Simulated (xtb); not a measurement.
## Energy and gradient calculation of C$_{4}$H$_{8}$B (charge −1)

System: C$_{4}$H$_{8}$B, charge −1, SMILES [BH3-]C#CCC.
Method: GFN1-xTB (xtb 6.7.1).

The geometry comes from this level: GFN2-xTB.

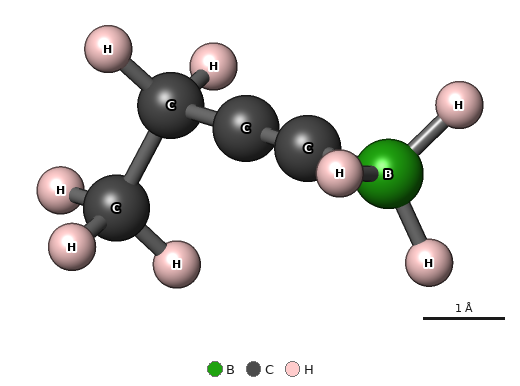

Fig. 1: The structure (ball-and-stick view, seen at a tilt).

**Key numbers**

```tsv
quantity	value
outcome	converged
electrons treated	28
total energy	−14.309632 hartree
dispersion energy	−0.003647 hartree
basis functions	36
largest force	0.592 eV/Å
HOMO	−5.26 eV
LUMO	−0.15 eV
hardware	1 thread of Arm Neoverse V2, 128 GiB of memory available, shared host
peak memory	0.07 GiB
```

**Input (coord)**
```
$coord angs
    -2.2894200    -0.3078200     1.6216000  B
    -0.9625100     0.0597800     0.8577900  C
     0.0551100     0.3470400     0.2765700  C
     1.2884200     0.6818000    -0.4393900  C
     1.5641100    -0.2999100    -1.5828600  C
    -2.4385500    -1.5265900     1.6172800  H
    -2.2152700     0.0926800     2.7816700  H
    -3.2440500     0.2269800     1.0629900  H
     1.2196400     1.7003200    -0.8522700  H
     2.1421100     0.6690000     0.2557400  H
     1.6525900    -1.3127900    -1.1932500  H
     2.4874800    -0.0460500    -2.1107900  H
     0.7403500    -0.2844400    -2.2950800  H
$end
```

Launch command:
```bash
xtb --gfn 1 --json -c -1 --grad -- coord | tee coord.out
```

**Output**
```
* xtb version 6.7.1
   ID    Z sym.   atoms
    1    5 B      1
    2    6 C      2-5
    3    1 H      6-13

           -------------------------------------------------
          |                Calculation Setup                |
           -------------------------------------------------

          program call               : xtb --gfn 1 --json -c -1 --grad -- coord
          coordinate file            : coord
          omp threads                :                     1

           -------------------------------------------------
          |                 G F N 1 - x T B                 |
           -------------------------------------------------

      * Hamiltonian:
        H0-scaling (s, p, d)           1.850000    2.250000    2.000000
        zeta-weighting                 0.000000
      * Dispersion:
        s8                             2.400000
        a1                             0.630000
        a2                             5.000000
        s9                             0.000000
      * Repulsion:
        kExp                           1.500000
        rExp                           1.000000
      * Coulomb:
        alpha                          2.000000
        third order                    atomic
        anisotropic                    false
      * Halogen bond correction:
        rad-scale                      1.300000
        damping                        0.440000

          ...................................................
          :                      SETUP                      :
          :.................................................:
          :  # basis functions                  36          :
          :  # atomic orbitals                  36          :
          :  # shells                           26          :
          :  # electrons                        28          :
          :  # halogen bonds                     0          :
          :  max. iterations                   250          :
          :  Hamiltonian                  GFN1-xTB          :
          :  restarted?                      false          :
          :  GBSA solvation                  false          :
          :  PC potential                    false          :
          :  electronic temp.          300.0000000     K    :
          :  accuracy                    1.0000000          :
          :  -> integral cutoff          0.2500000E+02      :
          :  -> integral neglect         0.1000000E-07      :
          :  -> SCF convergence          0.1000000E-05 Eh   :
          :  -> wf. convergence          0.2000000E-04 e    :
          :  Broyden damping             0.4000000          :
          :  net charge                         -1          :
          :  unpaired electrons                  0          :
          ...................................................

 iter      E             dE          RMSdq      gap      omega  full diag
   1    -14.5152895 -0.145153E+02  0.919E+00    6.15       0.0  T
   2    -14.5581219 -0.428324E-01  0.558E+00    5.80       1.0  T
   3    -14.5566447  0.147723E-02  0.119E+00    4.93       1.0  T
   4    -14.5628017 -0.615702E-02  0.259E-01    4.91       1.0  T
   5    -14.5632191 -0.417358E-03  0.352E-02    5.09       1.0  T
   6    -14.5632241 -0.508188E-05  0.130E-02    5.10       2.1  T
   7    -14.5632245 -0.361681E-06  0.343E-03    5.11       8.1  T
   8    -14.5632246 -0.719188E-07  0.477E-04    5.11      58.2  T
   9    -14.5632246 -0.825787E-09  0.656E-05    5.11     422.9  T
  10    -14.5632246 -0.116973E-10  0.194E-05    5.11    1426.2  T

   *** convergence criteria satisfied after 10 iterations ***

         #    Occupation            Energy/Eh            Energy/eV
      -------------------------------------------------------------
         1        2.0000           -0.5065428             -13.7837
       ...           ...                  ...                  ...
         8        2.0000           -0.3464756              -9.4281
         9        2.0000           -0.3255735              -8.8593
        10        2.0000           -0.2444975              -6.6531
        11        2.0000           -0.2434299              -6.6241
        12        2.0000           -0.2327790              -6.3342
        13        2.0000           -0.1941052              -5.2819
        14        2.0000           -0.1933915              -5.2625 (HOMO)
        15                         -0.0055642              -0.1514 (LUMO)
        16                          0.0267162               0.7270
        17                          0.0275477               0.7496
        18                          0.0406330               1.1057
        19                          0.0628601               1.7105
       ...                                ...                  ...
        36                          1.5146349              41.2153
      -------------------------------------------------------------
                  HL-Gap            0.1878273 Eh            5.1110 eV
             Fermi-level           -0.0994778 Eh           -2.7069 eV

 SCC (total)                   0 d,  0 h,  0 min,  0.007 sec
 SCC setup                      ...        0 min,  0.000 sec (  0.958%)
 Dispersion                     ...        0 min,  0.000 sec (  0.458%)
 classical contributions        ...        0 min,  0.000 sec (  0.109%)
 integral evaluation            ...        0 min,  0.001 sec ( 21.506%)
 iterations                     ...        0 min,  0.002 sec ( 33.472%)
 molecular gradient             ...        0 min,  0.003 sec ( 41.825%)
 printout                       ...        0 min,  0.000 sec (  1.532%)

         :::::::::::::::::::::::::::::::::::::::::::::::::::::
         ::                     SUMMARY                     ::
         :::::::::::::::::::::::::::::::::::::::::::::::::::::
         :: total energy             -14.309632487071 Eh    ::
         :: gradient norm              0.013716028254 Eh/a0 ::
         :: HOMO-LUMO gap              5.111041763929 eV    ::
         ::.................................................::
         :: SCC energy               -14.563224571406 Eh    ::
         :: -> electrostatic           0.114494030471 Eh    ::
         :: repulsion energy           0.257238633054 Eh    ::
         :: dispersion energy         -0.003646548719 Eh    ::
         :: halogen bond corr.         0.000000000000 Eh    ::
         :: add. restraining           0.000000000000 Eh    ::
         :: total charge              -1.000000000000 e     ::
         :::::::::::::::::::::::::::::::::::::::::::::::::::::

           -------------------------------------------------
          |                Property Printout                |
           -------------------------------------------------

    * Orbital Energies and Occupations

         #    Occupation            Energy/Eh            Energy/eV
      -------------------------------------------------------------
         1        2.0000           -0.5065428             -13.7837
         2        2.0000           -0.4669622             -12.7067
         3        2.0000           -0.4147420             -11.2857
         4        2.0000           -0.4068327             -11.0705
         5        2.0000           -0.3961523             -10.7799
         6        2.0000           -0.3597923              -9.7904
         7        2.0000           -0.3478148              -9.4645
         8        2.0000           -0.3464756              -9.4281
         9        2.0000           -0.3255735              -8.8593
        10        2.0000           -0.2444975              -6.6531
        11        2.0000           -0.2434299              -6.6241
        12        2.0000           -0.2327790              -6.3342
        13        2.0000           -0.1941052              -5.2819
        14        2.0000           -0.1933915              -5.2625 (HOMO)
        15                         -0.0055642              -0.1514 (LUMO)
        16                          0.0267162               0.7270
        17                          0.0275477               0.7496
        18                          0.0406330               1.1057
        19                          0.0628601               1.7105
        20                          0.0660734               1.7979
        21                          0.0938014               2.5525
        22                          0.1545038               4.2043
        23                          0.1888074               5.1377
        24                          0.1889429               5.1414
        25                          0.2658258               7.2335
       ...                                ...                  ...
        36                          1.5146349              41.2153
      -------------------------------------------------------------
                  HL-Gap            0.1878273 Eh            5.1110 eV
             Fermi-level           -0.0994778 Eh           -2.7069 eV

  Mulliken/CM5 charges         n(s)   n(p)   n(d)
     1     -0.15923 -0.49803   0.883  2.276  0.000
     2     -0.07196 -0.01922   1.206  2.866  0.000
     3     -0.21272 -0.21954   1.087  3.126  0.000
     4      0.00129 -0.10154   1.008  2.991  0.000
     5     -0.08179 -0.23176   1.004  3.078  0.000
     6     -0.15802 -0.06362   1.158  0.000  0.000
     7     -0.15897 -0.06494   1.159  0.000  0.000
     8     -0.15911 -0.06488   1.159  0.000  0.000
     9     -0.00865  0.04530   1.009  0.000  0.000
    10     -0.00861  0.04537   1.009  0.000  0.000
    11      0.01469  0.06689   0.985  0.000  0.000
    12     -0.01141  0.03931   1.011  0.000  0.000
    13      0.01448  0.06665   0.986  0.000  0.000

Wiberg/Mayer (AO) data.
largest (>0.10) Wiberg bond orders for each atom

 ---------------------------------------------------------------------------
     #   Z sym  total        # sym  WBO       # sym  WBO       # sym  WBO
 ---------------------------------------------------------------------------
     1   5      3.805 --     2      0.984     8      0.932     6      0.931
                             7      0.931
     2   6      3.893 --     3      2.787     1      0.984
     3   6      3.951 --     2      2.787     4      1.027
     4   6      3.991 --     3      1.027     5      0.998    10      0.970
                             9      0.970
     5   6      3.994 --     4      0.998    12      0.990    13      0.988
                            11      0.988
     6   1      0.984 --     1      0.931
     7   1      0.983 --     1      0.931
     8   1      0.984 --     1      0.932
     9   1      1.017 --     4      0.970
    10   1      1.016 --     4      0.970
    11   1      1.014 --     5      0.988
    12   1      1.010 --     5      0.990
    13   1      1.013 --     5      0.988
 ---------------------------------------------------------------------------

Topologies differ in total number of bonds
Writing topology from bond orders to xtbtopo.mol

 dipole moment from electron density (au)
     X       Y       Z
   3.3036   0.3493  -2.4257  total (Debye):   10.455

           -------------------------------------------------
          | TOTAL ENERGY              -14.309632487071 Eh   |
          | GRADIENT NORM               0.013716028254 Eh/α |
          | HOMO-LUMO GAP               5.111041763929 eV   |
           -------------------------------------------------

------------------------------------------------------------------------
------------------------------------------------------------------------
 total:
 *  cpu-time:     0 d,  0 h,  0 min,  0.011 sec
 * ratio c/w:     0.999 speedup
 SCF:
 *  cpu-time:     0 d,  0 h,  0 min,  0.007 sec
 * ratio c/w:     1.000 speedup
```

**Standard error**
```
normal termination of xtb
```

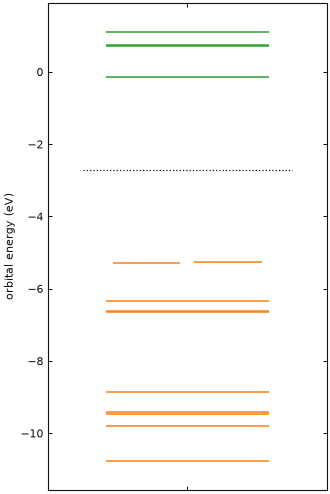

Fig. 2: Orbital energies near the frontier; the dotted line parts filled from empty levels, and levels within 0.02 eV of each other stand side by side. Highest filled −5.26 eV, lowest empty −0.15 eV, 5.11 eV apart.
